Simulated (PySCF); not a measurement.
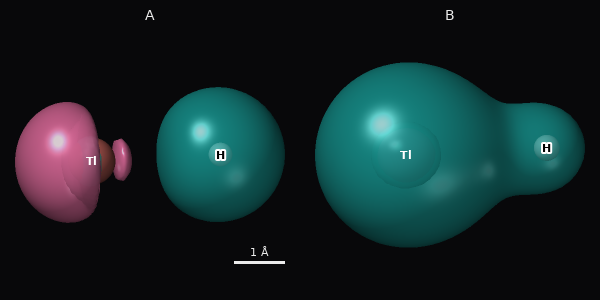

*TlH (charge +1, doublet). Two frontier α-spin orbitals, each drawn at the value that holds 80 % of its norm (teal and pink are the two phases), in no order; of a degenerate pair one member is drawn.*

Core potentials replace the inner electrons of Tl.

All numbers below come from PBE0/def2-SVPD, non-relativistic Hamiltonian with scalar-relativistic core potentials where named, at a bond length of 2.679 Å (PySCF 2.14.0).

Q: Label each orbital by symmetry, say whether it is occupied, and order them by energy.

A: Orbital B: σ, occupied in this spin, −17.28 eV; mainly on Tl (90 %).
Orbital A: σ, occupied in this spin, −14.40 eV; mainly on H (80 %).
